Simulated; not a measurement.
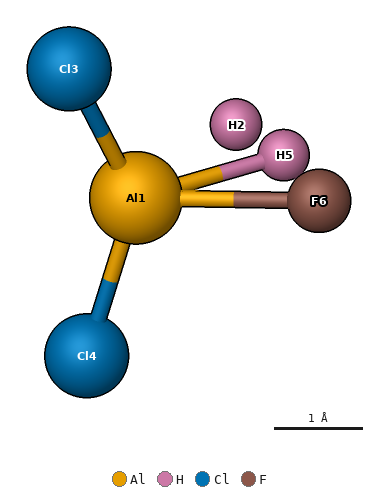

**Figure 1.** The starting structure (ball-and-stick view, seen at a tilt; atoms are numbered from 1 in the order of the input). Sticks mark near contacts.

Run report: AlH2Cl2F, geometry relaxation

System: AlH2Cl2F.
Method: UKS PBE0-D4/def2-SVP.

The input holds or restrains some coordinates. It belongs to a series of runs on one base structure; here: pulled along the bonds that form and break, towards end B. Figures and captions count atoms from 1; the log counts them from 0 in places.

**What the program printed**
```
The last accepted step is kept in [file] (removed where the run ends without a failure and the disk answers)
Engine: dft, aarch64-unknown-linux-gnu
Functional definition: PBE0
  parameter a = 0.25
  parameter kappa = 0.804
  parameter beta = 0.06672455060314922
  exchange = (1 - a)*pbe_x(kappa = kappa, mu = beta*pi^2/3) + a*exact_x
  correlation = pbe_c(beta = beta)
763 factors; integrals over basis functions are off by at most 3.0e-4 eV
mean field evaluation 1: about -34367.0677 eV, gradient 2.2e1 eV
mean field evaluation 2: about -34363.2858 eV, gradient 4.2e1 eV
mean field evaluation 4: about -34368.9220 eV, gradient 9.9e-1 eV
mean field evaluation 8: about -34368.9370 eV, gradient 5.6e-3 eV
mean field -34368.93703249 eV, -1263.0351398419 hartree, gradient 3.6e-5 eV, S^2 0.000000; 0 other end points of the search recorded, 0 dependent functions left out
the calculation of the forces begins
reference -34368.93705894 eV, -1263.0351408136 hartree; 29, 29 occupied and 49, 49 virtual orbitals, 763 factors
relax step   1: F+E_penalty+E_count = -34369.05968229 eV  Δ(F+E_penalty+E_count) = +0.000e0 eV  max|allowed force component| = 3.009e0 eV/Å  E_restraint = 27.76052691 eV  max|allowed force component, restraints' pulls added| = 3.124e1 eV/Å  Δτ_max = 0.0000 Å  (25 SCF iters, accepted)
  distance Al 0 - F 5 = 2.1095 Å
  distance H 4 - H 1 = 0.9822 Å
  distance Al 0 - H 1 = 2.0027 Å
  distance H 4 - F 5 = 1.2089 Å
these checks for a lower state are left out or cut short: starts, cluster_reference, orbital_swaps, neighbouring_geometries, increment
763 factors; integrals over basis functions are off by at most 3.0e-4 eV
mean field evaluation 16: about -34369.1918 eV, gradient 1.3e-2 eV
mean field -34369.20491687 eV, -1263.0449844113 hartree, gradient 7.8e-6 eV, S^2 0.000000; 0 other end points of the search recorded, 0 dependent functions left out
the calculation of the forces begins
reference -34369.20494375 eV, -1263.0449853988 hartree; 29, 29 occupied and 49, 49 virtual orbitals, 763 factors
relax step   2: F+E_penalty+E_count = -34369.31960581 eV  Δ(F+E_penalty+E_count) = -2.599e-1 eV  max|allowed force component| = 4.479e0 eV/Å  E_restraint = 12.77670137 eV  max|allowed force component, restraints' pulls added| = 1.920e1 eV/Å  Δτ_max = 0.1949 Å  (33 SCF iters, accepted)
  distance Al 0 - F 5 = 2.0293 Å
  distance H 4 - H 1 = 0.8188 Å
  distance Al 0 - H 1 = 2.2803 Å
  distance H 4 - F 5 = 1.5026 Å
these checks for a lower state are left out or cut short: starts, cluster_reference, orbital_swaps, neighbouring_geometries, increment
763 factors; integrals over basis functions are off by at most 3.0e-4 eV
mean field -34369.75474939 eV, -1263.0651903837 hartree, gradient 1.2e-5 eV, S^2 0.000000; 0 other end points of the search recorded, 0 dependent functions left out
the calculation of the forces begins
reference -34369.75477561 eV, -1263.0651913471 hartree; 29, 29 occupied and 49, 49 virtual orbitals, 763 factors
relax step   3: F+E_penalty+E_count = -34369.87069721 eV  Δ(F+E_penalty+E_count) = -5.511e-1 eV  max|allowed force component| = 4.453e0 eV/Å  E_restraint = 3.83960004 eV  max|allowed force component, restraints' pulls added| = 1.038e1 eV/Å  Δτ_max = 0.1946 Å  (31 SCF iters, accepted)
  distance Al 0 - F 5 = 1.9094 Å
  distance H 4 - H 1 = 0.6989 Å
  distance Al 0 - H 1 = 2.4890 Å
  distance H 4 - F 5 = 1.8286 Å
these checks for a lower state are left out or cut short: starts, cluster_reference, orbital_swaps, neighbouring_geometries, increment
763 factors; integrals over basis functions are off by at most 3.6e-4 eV
mean field evaluation 32: about -34370.3473 eV, gradient 3.5e-3 eV
mean field -34370.34728562 eV, -1263.0869656885 hartree, gradient 1.7e-5 eV, S^2 0.000000; 0 other end points of the search recorded, 0 dependent functions left out
the calculation of the forces begins
reference -34370.34731182 eV, -1263.0869666511 hartree; 29, 29 occupied and 49, 49 virtual orbitals, 763 factors
relax step   4: F+E_penalty+E_count = -34370.46583460 eV  Δ(F+E_penalty+E_count) = -5.951e-1 eV  max|allowed force component| = 3.450e0 eV/Å  E_restraint = 0.15129228 eV  max|allowed force component, restraints' pulls added| = 2.958e0 eV/Å  Δτ_max = 0.1966 Å  (29 SCF iters, accepted)
  distance Al 0 - F 5 = 1.7271 Å
  distance H 4 - H 1 = 0.6740 Å
  distance Al 0 - H 1 = 2.7642 Å
  distance H 4 - F 5 = 2.1445 Å
these checks for a lower state are left out or cut short: starts, cluster_reference, orbital_swaps, neighbouring_geometries, increment
763 factors; integrals over basis functions are off by at most 3.7e-4 eV
mean field -34370.53847769 eV, -1263.0939918676 hartree, gradient 6.0e-6 eV, S^2 0.000000; 0 other end points of the search recorded, 0 dependent functions left out
the calculation of the forces begins
reference -34370.53850417 eV, -1263.0939928404 hartree; 29, 29 occupied and 49, 49 virtual orbitals, 763 factors
relax step   5: F+E_penalty+E_count = -34370.65526890 eV  Δ(F+E_penalty+E_count) = -1.894e-1 eV  max|allowed force component| = 1.523e0 eV/Å  E_restraint = 0.21658263 eV  max|allowed force component, restraints' pulls added| = 9.204e-1 eV/Å  Δτ_max = 0.1948 Å  (28 SCF iters, accepted)
  distance Al 0 - F 5 = 1.7172 Å
  distance H 4 - H 1 = 0.7219 Å
  distance Al 0 - H 1 = 2.8159 Å
  distance H 4 - F 5 = 2.1902 Å
these checks for a lower state are left out or cut short: starts, cluster_reference, orbital_swaps, neighbouring_geometries, increment
763 factors; integrals over basis functions are off by at most 3.8e-4 eV
mean field -34370.56522298 eV, -1263.0949747388 hartree, gradient 1.2e-5 eV, S^2 0.000000; 0 other end points of the search recorded, 0 dependent functions left out
the calculation of the forces begins
reference -34370.56524925 eV, -1263.0949757039 hartree; 29, 29 occupied and 49, 49 virtual orbitals, 763 factors
relax step   6: F+E_penalty+E_count = -34370.68172838 eV  Δ(F+E_penalty+E_count) = -2.646e-2 eV  max|allowed force component| = 1.648e0 eV/Å  E_restraint = 0.32531338 eV  max|allowed force component, restraints' pulls added| = 3.433e0 eV/Å  Δτ_max = 0.1945 Å  (28 SCF iters, rejected (line search))
  distance Al 0 - F 5 = 1.7297 Å
  distance H 4 - H 1 = 0.7539 Å
  distance Al 0 - H 1 = 2.8389 Å
  distance H 4 - F 5 = 2.2093 Å
these checks for a lower state are left out or cut short: starts, cluster_reference, orbital_swaps, neighbouring_geometries, increment
763 factors; integrals over basis functions are off by at most 3.7e-4 eV
mean field -34370.52788511 eV, -1263.0936025973 hartree, gradient 8.0e-6 eV, S^2 0.000000; 0 other end points of the search recorded, 0 dependent functions left out
the calculation of the forces begins
reference -34370.52791139 eV, -1263.0936035630 hartree; 29, 29 occupied and 49, 49 virtual orbitals, 763 factors
relax step   7: F+E_penalty+E_count = -34370.64543309 eV  Δ(F+E_penalty+E_count) = +9.836e-3 eV  max|allowed force component| = 2.217e0 eV/Å  E_restraint = 0.16165274 eV  max|allowed force component, restraints' pulls added| = 6.118e-2 eV/Å  Δτ_max = 0.0873 Å  (29 SCF iters, accepted)
  distance Al 0 - F 5 = 1.7214 Å
  distance H 4 - H 1 = 0.7053 Å
  distance Al 0 - H 1 = 2.8157 Å
  distance H 4 - F 5 = 2.1865 Å
763 factors; integrals over basis functions are off by at most 3.7e-4 eV
mean field evaluation 64: about -34370.5277 eV, gradient 2.0e-1 eV
```

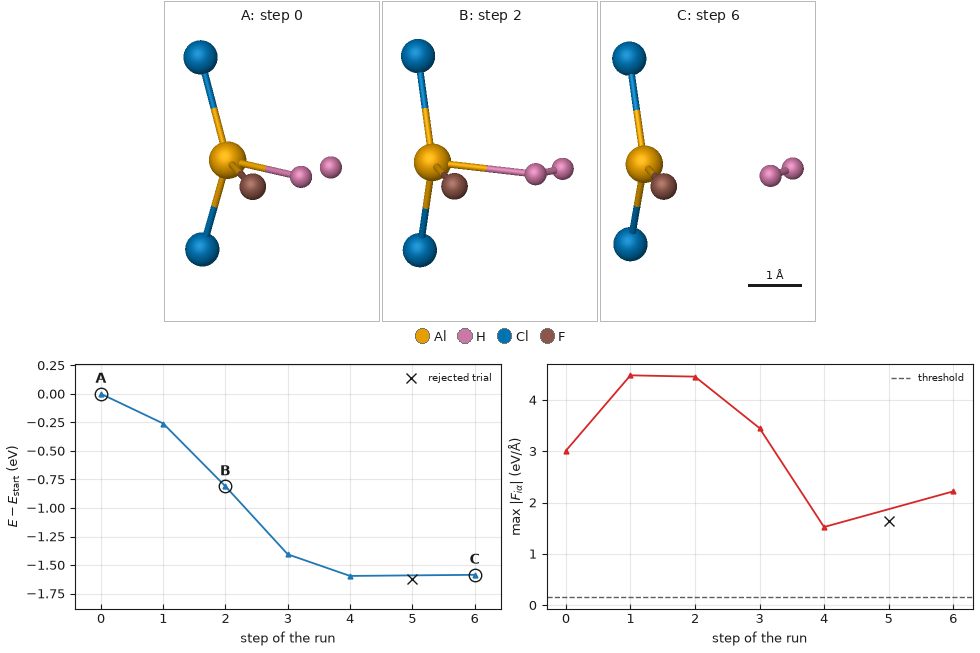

**Figure 2.** Frames of the restrained relaxation (ball-and-stick view, seen at a tilt) above the curves, on which the letters mark them (the first geometry is step 0 here and step 1 in the log).

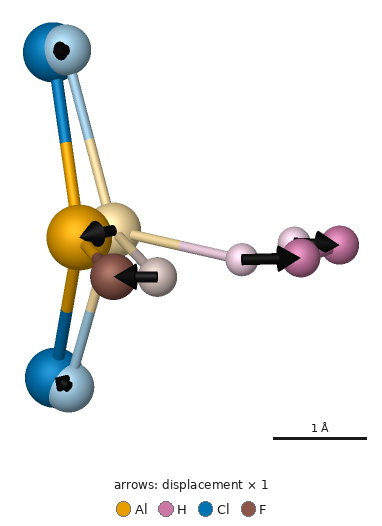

**Figure 3.** Start (faint) and end (solid) with the displacements as black arrows, at true length (ball-and-stick view, seen at a tilt). The two geometries are laid on each other by the best rigid fit. The energy falls by 1.586 eV in 6 geometry steps. Largest force component: 3 eV/Å at the start, 2.2 eV/Å at the end. The line search rejected the trial step at point 5 (counted from 0) and went back. The largest move after the best rigid fit is that of H5, 0.64 Å. Largest moves by element: H 0.64 Å, Al 0.48 Å, F 0.48 Å, Cl 0.21 Å. Among the contacts that change: Al1–H5 1.874 → 2.529 Å, Al1–F6 2.110 → 1.721 Å, H2–H5 0.982 → 0.705 Å, Al1–Cl3 2.008 → 2.069 Å. New bonds form: H2–H5 (0.98 → 0.71 Å). Among the angles that change: Cl3–Al1–Cl4 138.3° → 122.2°, Cl3–Al1–F6 107.1° → 118.8°, Cl4–Al1–F6 108.4° → 118.9°. (Atoms are counted from 1 in the order of the input.)

```
mean field -34370.52788511 eV, -1263.0936025973 hartree, gradient 8.0e-6 eV, S^2 0.000000; 1 other end points of the search recorded, 0 dependent functions left out
the calculation of the forces begins
reference -34370.52791139 eV, -1263.0936035630 hartree; 29, 29 occupied and 49, 49 virtual orbitals, 763 factors
Total energy: -34370.64545937 eV, -1263.0979233714 hartree
Atom 0 at    -0.031495     0.792102    -0.299053 Å, force     1.645968    -0.637216     0.413895 eV/Å
Atom 1 at    -0.136990    -1.847205     0.676267 Å, force    -2.216933    -1.124458     0.189070 eV/Å
Atom 2 at    -0.755106     0.521493    -2.218865 Å, force    -0.014725    -0.012724    -0.036398 eV/Å
Atom 3 at    -1.133873     1.747069     1.169037 Å, force    -0.020182     0.013740     0.031784 eV/Å
Atom 4 at     0.479566    -1.510279     0.614406 Å, force     2.114984     1.121979    -0.201078 eV/Å
Atom 5 at     1.577898     0.296719     0.058208 Å, force    -1.509112     0.638678    -0.397272 eV/Å
Dipole moment:    -0.138348    -0.033931    -0.002008 e Å
```

**Trajectory as extended XYZ (Å, eV, eV/Å), 7 frames, from step=1 to step=7**
```
6
Properties=species:S:1:pos:R:3:forces:R:3 step=1 energy=-34369.05968
Al   -0.3927    0.4772   -0.2195    3.0093  -2.5333   1.2543
H    -0.1863   -1.3771    0.5084   -0.3189   1.0025  -0.4593
Cl   -0.6348    0.3544   -2.2095   -0.3724   0.1465  -1.3099
Cl   -1.0447    1.6121    1.3035   -0.6048   0.9357   0.8182
H     0.6801   -0.9248    0.4106   -0.0079  -0.6366   0.2612
F     1.5784   -0.1419    0.2065   -1.7053   1.0852  -0.5645
6
Properties=species:S:1:pos:R:3:forces:R:3 step=2 energy=-34369.31961
Al   -0.3028    0.5974   -0.2556    4.4785  -2.0676   1.3335
H    -0.1241   -1.5212    0.5684   -0.4731   0.4159  -0.2276
Cl   -0.6384    0.3579   -2.2264   -0.5024   0.0207  -1.0603
Cl   -1.0508    1.6248    1.3123   -0.6363   0.5931   0.5939
H     0.5293   -1.0444    0.4414   -0.1425  -0.7427   0.2755
F     1.5868   -0.0147    0.1599   -2.7243   1.7807  -0.9150
6
Properties=species:S:1:pos:R:3:forces:R:3 step=3 energy=-34369.87070
Al   -0.1931    0.6945   -0.2798    4.4529  -1.5605   1.1464
H    -0.1177   -1.6291    0.6094   -2.6876  -1.7731   0.4420
Cl   -0.6454    0.3569   -2.2351   -0.4555   0.0446  -0.5872
Cl   -1.0582    1.6279    1.3165   -0.4702   0.3055   0.2159
H     0.4183   -1.1971    0.4885    2.3957   1.4603  -0.3616
F     1.5961    0.1468    0.1005   -3.2353   1.5232  -0.8555
6
Properties=species:S:1:pos:R:3:forces:R:3 step=4 energy=-34370.46584
Al   -0.0537    0.8180   -0.3096    1.8628  -0.9582   0.5706
H    -0.1608   -1.7694    0.6571   -3.4500  -2.3300   0.5958
Cl   -0.6612    0.3661   -2.2393   -0.2024   0.2087   0.0597
Cl   -1.0693    1.6345    1.3069   -0.1089   0.0819  -0.2628
H     0.3779   -1.3780    0.5530    3.3860   2.2510  -0.5774
F     1.5671    0.3287    0.0318   -1.4875   0.7465  -0.3859
6
Properties=species:S:1:pos:R:3:forces:R:3 step=5 energy=-34370.65527
Al   -0.0432    0.7237   -0.2781    1.3062  -0.0149   0.1703
H    -0.1099   -1.9120    0.7108   -1.3846  -0.9307   0.2235
Cl   -0.7438    0.5399   -2.2427    0.0902  -0.0706   0.3931
Cl   -1.1261    1.7691    1.1781    0.1615  -0.2952  -0.2411
H     0.4277   -1.4476    0.5827    1.3493   0.9454  -0.2360
F     1.5953    0.3269    0.0491   -1.5227   0.3660  -0.3097
6
Properties=species:S:1:pos:R:3:forces:R:3 step=6 energy=-34370.68173 accepted=F
Al   -0.0343    0.8266   -0.3131    1.6283  -0.7833   0.4760
H    -0.1628   -1.8335    0.6699   -0.3836  -0.1520   0.0166
Cl   -0.7684    0.5381   -2.2369    0.0654   0.0418   0.1379
Cl   -1.1488    1.7670    1.1696    0.0977  -0.0516  -0.1239
H     0.5485   -1.5843    0.6501    0.2407   0.1516  -0.0335
F     1.5658    0.2861    0.0605   -1.6484   0.7934  -0.4732
6
Properties=species:S:1:pos:R:3:forces:R:3 step=7 energy=-34370.64543
Al   -0.0315    0.7921   -0.2991    1.6460  -0.6372   0.4139
H    -0.1370   -1.8472    0.6763   -2.2169  -1.1245   0.1891
Cl   -0.7551    0.5215   -2.2189   -0.0147  -0.0127  -0.0364
Cl   -1.1339    1.7471    1.1690   -0.0202   0.0137   0.0318
H     0.4796   -1.5103    0.6144    2.1150   1.1220  -0.2011
F     1.5779    0.2967    0.0582   -1.5091   0.6387  -0.3973
```

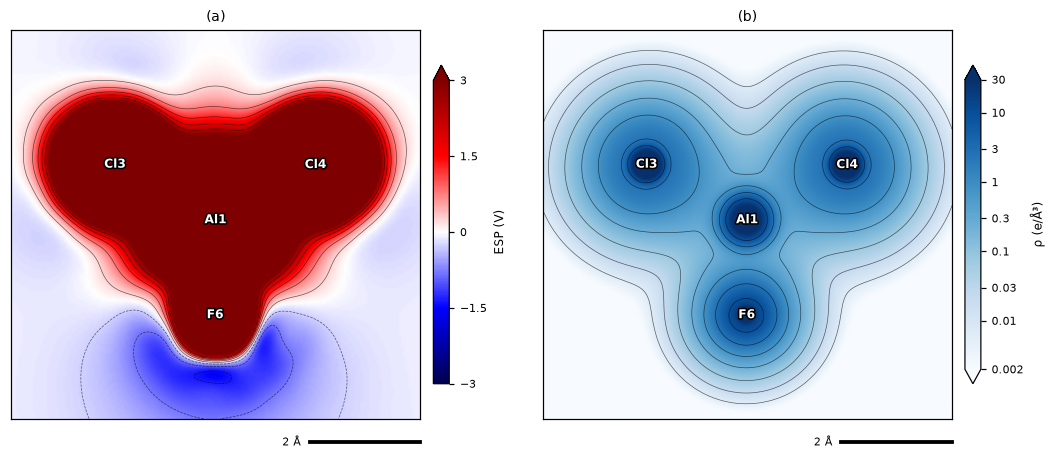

**Figure 4.** (a) electrostatic potential; (b) electron density on the plane of atoms Cl3, Al1 and F6. Al–F (1.72 Å): ρ at the midpoint is about 0.71 e/Å³.

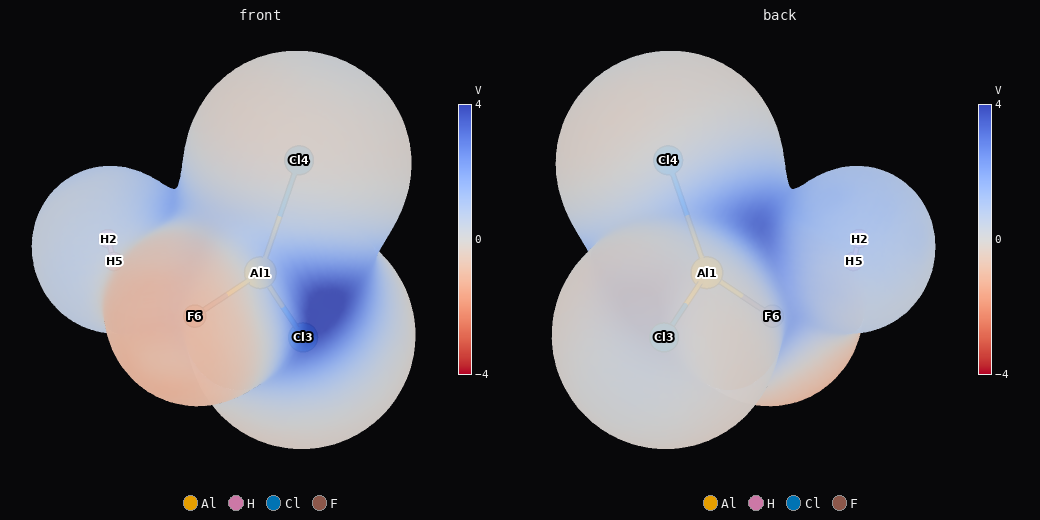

**Figure 5.** The molecular electrostatic potential painted on the density surface at 0.002 e/bohr³, seen at a tilt and from behind; the colour scale runs from red (negative) to blue (positive).

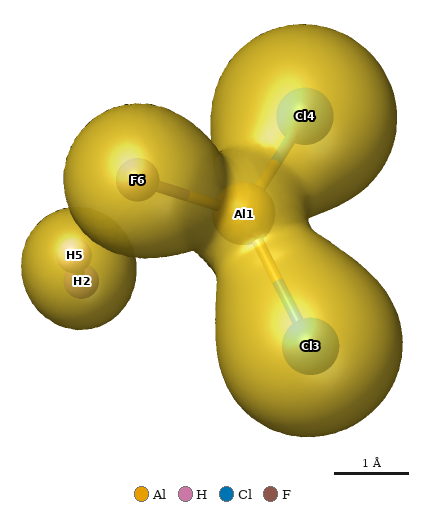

**Figure 6.** Isosurface of the electron density at 0.2 e/Å³ (yellow), seen at a tilt. At this value the surface falls into two separate pieces. It is pinched off along the Al···H (2.53 Å) contacts. On the grid the lowest density along these lines, outside the cores, is 0.08 e/Å³ (Al···H, 2.53 Å), 0.6 e/Å³ (Al–F, 1.72 Å), 0.54 e/Å³ (Al–Cl, 2.07 Å) and 1.9 e/Å³ (H–H, 0.71 Å).

The run was set up as follows.

**Input file**
```yaml
crystal:
  periodic: [false, false, false]
  atoms:
    - { symbol: Al, position_ang: [-0.3927, 0.4772, -0.2195] }
    - { symbol: H, position_ang: [-0.1863, -1.3771, 0.5084] }
    - { symbol: Cl, position_ang: [-0.6348, 0.3544, -2.2095] }
    - { symbol: Cl, position_ang: [-1.0447, 1.6121, 1.3035] }
    - { symbol: H, position_ang: [0.6801, -0.9248, 0.4106] }
    - { symbol: F, position_ang: [1.5784, -0.1419, 0.2065] }
magnetization:
  spin_polarized: true
basis:
  gaussian: { orbitals: def2-SVP }
hamiltonian:
  xc: pbe0
  dispersion: d4
relax:
  f_tol: 0.15
  max_steps: 25
  restrain:
    - { distance: [0, 5], at: 1.78, k: 30.0 }
    - { distance: [4, 1], at: 0.62, k: 30.0 }
    - { distance: [0, 1], at: 2.82, k: 30.0 }
    - { distance: [4, 5], at: 2.18, k: 30.0 }
output:
  orbitals: {}
```

Launched with:
```bash
dft run input.yaml --threads 2 --pin off --max-ram 3072MiB --backend cpu --events-out ev --progress --plain --runs-dir out
```

**Key numbers**

```tsv
quantity	value
outcome	converged under the restraints of the input
total energy	−34370.6455 eV
mean-field energy	−34370.5279 eV
largest force (length of the vector) at the end, held atoms and coordinates included	2.493 eV/Å
hardware	2 threads of Arm Neoverse V1, 24 GiB of memory available, shared host
wall time	20 s (CPU time 38 s)
peak memory	0.21 GiB
```
